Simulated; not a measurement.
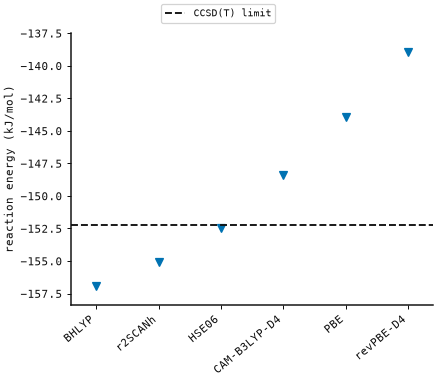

Electronic reaction energy of CH₃BOSe ([SeH]C1BO1) + AlHF₂ ([F][AlH][F]) → AlHSeF₂ ([F][Al]([F])[SeH]) + CH₃BO (B1CO1) (SMILES in brackets) at several levels (functionals in def2-TZVPP unless a basis is named), isolated molecules at PBE0-D4 triple-zeta geometries, minima by their frequencies, no zero-point or thermal terms. The line is frozen-core CCSD(T) at the basis limit (MP2 extrapolated from triple and quadruple zeta, plus CCSD(T) less MP2 in a smaller set). No dispersion term is added to BHLYP, r2SCANh, HSE06 and PBE. The limit lies 4.2 kJ/mol from CCSD(T)/def2-TZVPP, so the line itself is uncertain by a part of that.

What do zero-point energy and temperature add?

Answer. Zero-point change 9.8 kJ/mol; at 298.15 K and 1 bar the CCSD(T) limit plus thermal terms gives an enthalpy of reaction of −141.8 and a free energy of −144.5 kJ/mol (harmonic PBE0-D4 modes, ideal gas).

Give the values.

Answer.
```tsv
level	kJ/mol	less CCSD(T) limit
BHLYP	−156.9	−4.7
r2SCANh	−155.1	−2.9
HSE06	−152.5	−0.3
CAM-B3LYP-D4	−148.4	3.8
PBE	−144.0	8.2
revPBE-D4	−138.9	13.3
CCSD(T) limit	−152.2	0.0
```

Known limits of this run: no scalar relativity up to krypton; outer-core shells are correlated without core-valence functions, which makes the correlated values less sure.
